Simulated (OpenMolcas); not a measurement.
**AlH (SMILES [AlH]): a chain of runs**

Aim: the energy (singlet AlH, HF/6-31G*), then the energy (singlet AlH, FCI/6-31G*), then the excited states (singlet AlH, FCI/6-31G*), then a single-point energy (doublet AlH+, FCI/6-31G*), then the energy (triplet AlH, FCI/6-31G*), then the vertical excitations (singlet AlH, CIS(4,16)/6-31G*) of AlH. 

The results are computed with OpenMolcas 26.06.

## (1) The structure to begin with

AlH: 2 atoms, total charge 0, spin state singlet. SMILES: `[AlH]`. The shape is that of a PBE0-D4/def2-TZVP optimisation.

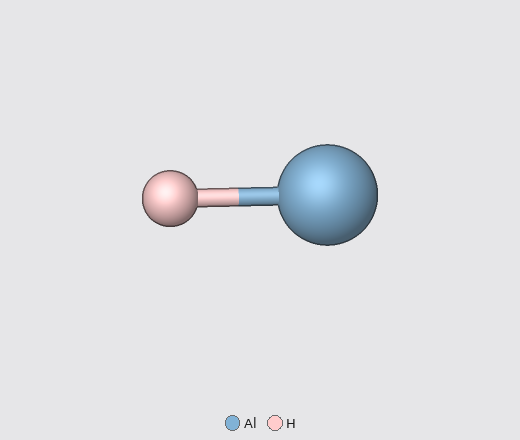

Viewed from a chosen angle; aluminium light blue, hydrogen pink.

## (2) The energy at HF/6-31G(d) (Cartesian functions) (run 1)

struct.xyz

```xyz
2

Al     0.000000     0.000000    -0.025640
H      0.000000     0.000000     1.639110
```

step1.inp

```
&GATEWAY
  Coord = struct.xyz
  Basis = 6-31G*
  Group = NoSym

&SEWARD

&SCF
  PrOrbitals = 1 1
```

Run with:

```
export MOLCAS_MEM=1860
pymolcas step1.inp > step1.log
```

Output, shortened:

```text
--- Start Module: gateway ---
[...]
--- Stop Module: gateway /rc=_RC_ALL_IS_WELL_ ---
--- Start Module: seward ---
[...]
      Basis functions           21
--- Stop Module: seward /rc=_RC_ALL_IS_WELL_ ---
--- Start Module: scf ---
[...]
       Convergence after   8 Iterations
[...]
::    Total SCF energy                               -242.4379255968
[...]
      Total spin, S                                     0.0000000000
[...]
      Total electronic charge=   14.000000
      Total            charge=   -0.000000
[...]
      Dipole Moment (debye):
      Origin of the operator (angstrom)=    0.0000    0.0000    0.0343
                   X=  1.4028E-16               Y= -1.2934E-15               Z=  4.0330E-01           Total=  4.0330E-01
      Quadrupole Moment (debye*angstrom):
[...]
--- Stop Module: scf /rc=_RC_ALL_IS_WELL_ ---
[...]
```

It took 1.7 s on 1 thread of Arm Neoverse V1, shared host; peak memory 0.37 GiB.

## (3) A single-point energy at FCI/6-31G(d) (Cartesian functions) (run 2)

struct.xyz is that of step 2.

step2.inp

```
&GATEWAY
 Coord
 struct.xyz
 Basis
 6-31G*
 Group
 NoSym

&SEWARD

&RASSCF
 FileOrb
 $CurrDir/step1.ScfOrb
 Spin
 1
 Nactel
 4 0 0
 Inactive
 5
 Ras2
 16
 CIRoot
 3 3 1
 OrbListing
 NoCore
 CIOnly
```

Run with:

```
export MOLCAS_MEM=1860
pymolcas step2.inp > step2.log
```

Output, shortened:

```text
--- Start Module: gateway ---
[...]
--- Stop Module: gateway /rc=_RC_ALL_IS_WELL_ ---
--- Start Module: seward ---
[...]
      Basis functions           21
--- Stop Module: seward /rc=_RC_ALL_IS_WELL_ ---
--- Start Module: rasscf ---
[...]
      Number of active orbitals                 16
[...]
      Spin quantum number                      0.0
[...]
      Active orbitals                           16
[...]
      Number of CSFs                          5440
[...]
      Number of root(s) required                 3
[...]
      printout of CI-coefficients larger than  0.05 for root  1
      energy=    -242.500382
      conf/sym  1111111111111111     Coeff  Weight
             1  2200000000000000  -0.95925 0.92015
             4  2020000000000000   0.09064 0.00822
             5  ud20000000000000   0.06032 0.00364
            15  2002000000000000   0.09064 0.00822
            16  ud02000000000000   0.06032 0.00364
          1681  2000000020000000   0.05548 0.00308
[...]
      Natural orbitals and occupation numbers for root  1
      sym 1:   1.962840   1.878852   0.050414   0.050414   0.031817   0.005913   0.000214   0.000214   0.007097   0.000336
               0.000336   0.003806   0.003806   0.000585   0.003327   0.000028
      Natural orbitals and occupation numbers for root  2
      sym 1:   1.910724   0.986418   0.987282   0.029612   0.053540   0.005060   0.000093   0.007731   0.005743   0.001792
               0.006072   0.002958   0.001703   0.000160   0.001080   0.000031
      Natural orbitals and occupation numbers for root  3
      sym 1:   1.910724   0.986418   0.029612   0.987282   0.053540   0.005060   0.007731   0.000093   0.005743   0.001792
               0.006072   0.001703   0.002958   0.000160   0.001080   0.000031
[...]
::    RASSCF root number  1 Total energy:   -242.50038242
::    RASSCF root number  2 Total energy:   -242.39222161
::    RASSCF root number  3 Total energy:   -242.39222161
[...]
      Total electronic charge=   14.000000
      Total            charge=   -0.000000
[...]
      Dipole Moment (debye):
      Origin of the operator (angstrom)=    0.0000    0.0000    0.0343
                   X= -3.6832E-13               Y=  1.4095E-13               Z=  4.1020E-01           Total=  4.1020E-01
      Quadrupole Moment (debye*angstrom):
[...]
--- Stop Module: rasscf /rc=_RC_ALL_IS_WELL_ ---
[...]
```

Wall time 2.2 s (1 thread of Arm Neoverse V1, shared host); peak memory 0.37 GiB.

The roots found:

```tsv
excited state	energy (eV)
1	2.943
2	2.943
```

## (4) The vertical excitations at FCI/6-31G(d) (Cartesian functions) (run 3)

struct.xyz is that of step 3.

step3.inp

```
&GATEWAY
Coord=struct.xyz
Basis=6-31G*
Group=NoSym
&SEWARD
&RASSCF
FileOrb=$CurrDir/step1.ScfOrb
Spin=1
Nactel=4 0 0
Inactive=5
Ras2=16
CIRoot=4 4 1
OrbListing=NoCore
CIOnly
&RASSI
NrOfJobIphs=1 all
```

Run with:

```
export MOLCAS_MEM=1860
pymolcas step3.inp > step3.log
```

Output:

```text
--- Start Module: gateway ---

                                              &GATEWAY

                       available to each process: 1.9 GB of memory, 1 thread

++    Symmetry information:
      ---------------------

                    Character Table for C1

                             E
                    a        1  x, y, xy, Rz, z, xz, Ry, yz, Rx, I
--

++    Basis set information:
      ----------------------

      Basis set label: AL.6-31G**....

      Electronic valence basis set:
      ------------------
      Associated Effective Charge  13.000000 au
      Associated Actual Charge     13.000000 au
      Nuclear Model: Point charge

      Shell  nPrim  nBasis  Cartesian Spherical Contaminant
         s      16       4        X
         p      10       3        X
         d       1       1        X

      Basis set label: H.6-31G....

      Electronic valence basis set:
      ------------------
      Associated Effective Charge   1.000000 au
      Associated Actual Charge      1.000000 au
      Nuclear Model: Point charge

      Shell  nPrim  nBasis  Cartesian Spherical Contaminant
         s       4       2        X
--

++    Molecular structure info:
      -------------------------

                    ************************************************
                    **** Cartesian Coordinates / bohr, angstrom ****
                    ************************************************

     Center  Label                x              y              z                     x              y              z
        1      AL1              0.000000       0.000000      -0.048453              0.000000       0.000000      -0.025640
        2      H2               0.000000       0.000000       3.097469              0.000000       0.000000       1.639110
--

            Nuclear Potential Energy              4.13233443 au

--- Stop Module: gateway /rc=_RC_ALL_IS_WELL_ ---

--- Start Module: seward ---

                                              &SEWARD

                       available to each process: 1.9 GB of memory, 1 thread

               SEWARD will generate:
                  Multipole Moment integrals up to order  2
                  Kinetic Energy integrals
                  Nuclear Attraction integrals (point charge)
                  One-Electron Hamiltonian integrals
                  Velocity integrals
                  Orbital angular momentum around (  0.0000   0.0000   0.0648 )
                  Velocity quadrupole around (  0.0000   0.0000   0.0648 )
                  Two-Electron Repulsion integrals

                   Integrals are discarded if absolute value <: 1.00E-14
                   Integral cutoff threshold is set to       <: 1.00E-16

            Nuclear Potential Energy              4.13233443 au

      Basis set specifications :
      Symmetry species         a
      Basis functions           21

--- Stop Module: seward /rc=_RC_ALL_IS_WELL_ ---

--- Start Module: rasscf ---

                                              &RASSCF

                       available to each process: 1.9 GB of memory, 1 thread

      Header of the ONEINT file:
      --------------------------

      OrdInt status: non-squared

      Cartesian coordinates in angstrom:
      -----------------------------------------------------
      No.  Label        X            Y            Z
      -----------------------------------------------------
       1   AL1        0.00000000   0.00000000  -0.02564000
       2   H2         0.00000000   0.00000000   1.63911000
      -----------------------------------------------------
      Nuclear repulsion energy =    4.13233443

++    Wave function specifications:
      -----------------------------

      Number of closed shell electrons          10
      Number of electrons in active shells       4
      Max number of holes in RAS1 space          0
      Max nr of electrons in RAS3 space          0
      Number of inactive orbitals                5
      Number of active orbitals                 16
      Number of secondary orbitals               0
      Spin quantum number                      0.0
      State symmetry                             1
--

++    Orbital specifications:
      -----------------------

      Symmetry species                           1
                                                 a
      Frozen orbitals                            0
      Inactive orbitals                          5
      Active orbitals                           16
      RAS1 orbitals                              0
      RAS2 orbitals                             16
      RAS3 orbitals                              0
      Secondary orbitals                         0
      Deleted orbitals                           0
      Number of basis functions                 21
--

++    CI expansion specifications:
      ----------------------------

      Number of CSFs                          5440
      Number of spin combinations             7260
      Number of determinants                 14400
      Number of root(s) required                 4
      Root chosen for geometry opt.              4
      CI roots used                              1     2     3     4
      weights                                0.250 0.250 0.250 0.250
      highest root included in the CI            4
      max. size of the explicit Hamiltonian    200
--

++    Optimization specifications:
      ----------------------------

[... 32 lines left out ...]
      Note: transformation to natural orbitals
[... 2 lines left out ...]
      printout of CI-coefficients larger than  0.05 for root  1
      energy=    -242.500382
      conf/sym  1111111111111111     Coeff  Weight
[... 7 lines left out ...]
      printout of CI-coefficients larger than  0.05 for root  2
      energy=    -242.392222
      conf/sym  1111111111111111     Coeff  Weight
[... 6 lines left out ...]
      printout of CI-coefficients larger than  0.05 for root  3
      energy=    -242.392222
      conf/sym  1111111111111111     Coeff  Weight
[... 6 lines left out ...]
      printout of CI-coefficients larger than  0.05 for root  4
      energy=    -242.277770
      conf/sym  1111111111111111     Coeff  Weight
[... 6 lines left out ...]
      Natural orbitals and occupation numbers for root  1
[... 3 lines left out ...]
      Natural orbitals and occupation numbers for root  2
[... 3 lines left out ...]
      Natural orbitals and occupation numbers for root  3
[... 3 lines left out ...]
      Natural orbitals and occupation numbers for root  4
[... 4 lines left out ...]
      *                                                    Final results                                                     *
[... 2 lines left out ...]
++    Final optimization conditions:
[... 3 lines left out ...]
      RASSCF energy for state  4                   -242.27777024
[... 9 lines left out ...]
      Final state energy(ies):
[... 2 lines left out ...]
::    RASSCF root number  1 Total energy:   -242.50038242
::    RASSCF root number  2 Total energy:   -242.39222161
::    RASSCF root number  3 Total energy:   -242.39222161
::    RASSCF root number  4 Total energy:   -242.27777024
[... 49 lines left out ...]
      Von Neumann Entropy (Root   1) =  0.58816
[... 30 lines left out ...]
      Dipole Moment (debye):
[... 11 lines left out ...]
      Von Neumann Entropy (Root   2) =  1.44043
[... 30 lines left out ...]
      Dipole Moment (debye):
[... 11 lines left out ...]
      Von Neumann Entropy (Root   3) =  1.44043
[... 30 lines left out ...]
      Dipole Moment (debye):
[... 11 lines left out ...]
      Von Neumann Entropy (Root   4) =  1.57632
[... 30 lines left out ...]
      Dipole Moment (debye):
[... 12 lines left out ...]
      Natural orbitals for root   1 are written to the RASORB.1 file
      Natural orbitals for root   2 are written to the RASORB.2 file
      Natural orbitals for root   3 are written to the RASORB.3 file
      Natural orbitals for root   4 are written to the RASORB.4 file
      Spin density orbitals for root   1 are written to the SPDORB.1 file
      Spin density orbitals for root   2 are written to the SPDORB.2 file
      Spin density orbitals for root   3 are written to the SPDORB.3 file
      Spin density orbitals for root   4 are written to the SPDORB.4 file
[... 1 line left out ...]
--- Stop Module: rasscf /rc=_RC_ALL_IS_WELL_ ---
           step3.RasOrb.4 step3.rasscf.h5 step3.SpdOrb.1 step3.SpdOrb.2 step3.SpdOrb.3 step3.SpdOrb.4 xmldump
--- Module rasscf spent 1 second ---

--- Start Module: rassi ---

                                               &RASSI

                       available to each process: 1.9 GB of memory, 1 thread

      ********************************************************************************
      *                             General data section                             *
      ********************************************************************************

   Specific data for JOBIPH file JOBIPH
   -------------------------------------

   Header from SEWARD:

   CASSCF title (first line only):
       (No title given)

  STATE IRREP:                1
  SPIN MULTIPLICITY:          1
  ACTIVE ELECTRONS:           4
  MAX RAS1 HOLES:             0
  MAX RAS3 ELECTRONS:         0
  NR OF CONFIG:            5440

   The following data are common to all the states:
   ------------------------------------------------
   (note: frozen counts as inactive, deleted as secondary)

      Nr of irreps: 1

                 Total     No./Irrep
      Irrep                  1
                             a

      INACTIVE       5       5
      ACTIVE        16      16
      SECONDARY      0       0
      BASIS         21      21

      RAS1           0       0
      RAS2          16      16
      RAS3           0       0

        MATRIX ELEMENTS WILL BE COMPUTED FOR THE FOLLOWING ONE-ELECTRON OPERATORS, UNLESS ZERO BY SYMMETRY.
   (Herm=Hermitian, Anti=Antihermitian, Sing=Singlet operator, Trip=Triplet operator)
     MLTPL  0   1 (HERMSING)     MLTPL  1   1 (HERMSING)     MLTPL  1   2 (HERMSING)
     MLTPL  1   3 (HERMSING)     MLTPL  2   1 (HERMSING)     MLTPL  2   2 (HERMSING)
     MLTPL  2   3 (HERMSING)     MLTPL  2   4 (HERMSING)     MLTPL  2   5 (HERMSING)
     MLTPL  2   6 (HERMSING)     VELOCITY   1 (ANTISING)     VELOCITY   2 (ANTISING)
     VELOCITY   3 (ANTISING)     ANGMOM     1 (ANTISING)     ANGMOM     2 (ANTISING)
     ANGMOM     3 (ANTISING)     MLTPV  2   1 (ANTISING)     MLTPV  2   2 (ANTISING)
     MLTPV  2   3 (ANTISING)     MLTPV  2   4 (ANTISING)     MLTPV  2   5 (ANTISING)
     MLTPV  2   6 (ANTISING)

       EIGENSTATES OF A SPIN-FREE HAMILTONIAN WILL BE COMPUTED BASED ON:

  A Hamiltonian matrix computed by RASSI.

  Nr of states:                    4

   State:        1   2   3   4
  JobIph:        1   1   1   1
 Root nr:        1   2   3   4

  HAMILTONIAN MATRIX FOR THE ORIGINAL STATES:

  Diagonal, with energies
   -242.50038242   -242.39222161   -242.39222161   -242.27777024

      OVERLAP MATRIX FOR THE ORIGINAL STATES:

  Diagonal, with elements
      1.00000000      1.00000000      1.00000000      1.00000000

::    RASSI State    1     Total energy:    -242.50038241985334
::    RASSI State    2     Total energy:    -242.39222160734502
::    RASSI State    3     Total energy:    -242.39222160734502
::    RASSI State    4     Total energy:    -242.27777024214879

      ****************************************************************************************************
      *                                         Spin-free section                                        *
      *                 Note: index according to input order, order according to energy.                 *
      ****************************************************************************************************

  SPIN-FREE ENERGIES:
  (Shifted by EMIN (a.u.) =       -242.5003824199)

 SF State       Relative EMIN(au)   Rel lowest level(eV)    D:o, cm**(-1)      Abs_M

     1             0.0000000000        0.0000000000              0.0000         0.0
     2             0.1081608125        2.9432056458          23738.5545         1.0
     3             0.1081608125        2.9432056458          23738.5545         1.0
     4             0.2226121777        6.0575859506          48857.7256         0.0

++ Dipole transition strengths (spin-free states):
   -----------------------------------------------
     for osc. strength at least  1.00000000E-05

      From   To        Osc. strength     Einstein coefficients Ax, Ay, Az (sec-1)    Total A (sec-1)
     -----------------------------------------------------------------------------------------------
         1    2       5.57929805E-02  9.07361243E+05  2.00641790E+07  1.22361006E-20  2.09715402E+07
         1    3       5.57929915E-02  2.00641830E+07  9.07361348E+05  4.11081760E-22  2.09715443E+07
         2    4       4.65089724E-02  1.87749369E+07  7.99513709E+05  8.51853218E-18  1.95744506E+07
         3    4       4.65089727E-02  7.99551605E+05  1.87748991E+07  4.45993770E-19  1.95744507E+07
     -----------------------------------------------------------------------------------------------
--

++ Velocity transition strengths (spin-free states):
   -------------------------------------------------
     for osc. strength at least  1.00000000E-05

      From   To        Osc. strength     Einstein coefficients Ax, Ay, Az (sec-1)    Total A (sec-1)
     -----------------------------------------------------------------------------------------------
         1    2       8.53146389E-02  1.38747230E+06  3.06807084E+07  1.67487176E-19  3.20681807E+07
         1    3       8.53146141E-02  3.06806992E+07  1.38747222E+06  3.96380348E-21  3.20681714E+07
         2    4       1.11066213E-01  4.48356569E+07  1.90930408E+06  7.04179078E-18  4.67449610E+07
         3    4       1.11066220E-01  1.90935474E+06  4.48356093E+07  1.40935275E-19  4.67449641E+07
     -----------------------------------------------------------------------------------------------
--

++ Length and velocity gauge comparison (spin-free states):
   --------------------------------------------------------

 --------------------------------------------------
 A comparison between the dipole oscillator strengths in
 length and velocity gauge will be performed

     All dipole oscillator differences above the tolerance of   1.00000000E-01  will be printed

 Due to basis set deficiency these oscillator may be problematic

 The tolerance is defined as ABS(1-O_l/O_v)
 O_l : dipole oscillator strength in length gauge
 O_p : dipole oscillator strength in velocity gauge
 --------------------------------------------------

  Problematic transitions have been found

      From   To       Difference (%) Osc. st. (len.) Osc. st. (vel.)
     ---------------------------------------------------------------
         1    2            34.603274  5.57929805E-02  8.53146389E-02
         1    3            34.603242  5.57929915E-02  8.53146141E-02
         2    4            58.125004  4.65089724E-02  1.11066213E-01
         3    4            58.125006  4.65089727E-02  1.11066220E-01
     ---------------------------------------------------------------

 Number of problematic transitions =                     4

--

 Electric-dipole - electric-octupole not included
 Electric-dipole - magnetic-quadrupole not included

      ****************************************************************************************************
      *                                    Special properties section                                    *
      ****************************************************************************************************

--- Stop Module: rassi /rc=_RC_ALL_IS_WELL_ ---
--- Module rassi spent 5 seconds ---

.##################.
.# Happy landing! #.
.##################.

    Timing: Wall=7.97 User=7.36 System=0.51
```

It took 8.4 s on 1 thread of Arm Neoverse V1, shared host; peak memory 0.37 GiB.

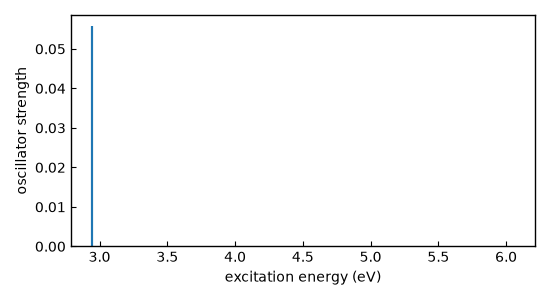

Vertical excitations as sticks.

The roots found:

```tsv
excited state	energy (eV)	strength
1	2.943	0.0558
2	2.943	0.0558
3	6.058	0.0000
```

(Part 1 of 2 ends here.)
